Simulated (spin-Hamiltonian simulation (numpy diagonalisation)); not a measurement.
# Mo⁵⁺: spin levels against field

Levels of a spin Hamiltonian for Mo⁵⁺ with the field along y. Spin S = 1/2; g⊥ = 1.9367 and g∥ = 1.9229; A⊥(⁹⁵Mo) = 105 MHz and A∥(⁹⁵Mo) = 187 MHz.

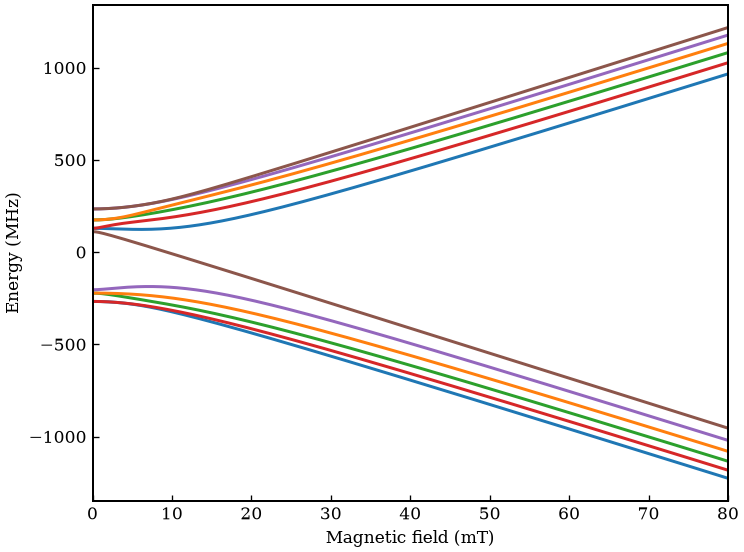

The diagram has 12 levels: 2S + 1 = 2 for the electron spin times 2I + 1 = 6 for the ⁹⁵Mo nucleus. At zero field they fall into seven groups between 0 and 501 MHz above the lowest. The splitting comes from the hyperfine coupling alone. Towards strong fields the slopes approach ±g μ_B/2h = ±13.6 GHz/T.

Unless a measurement is named, the values are calculated.
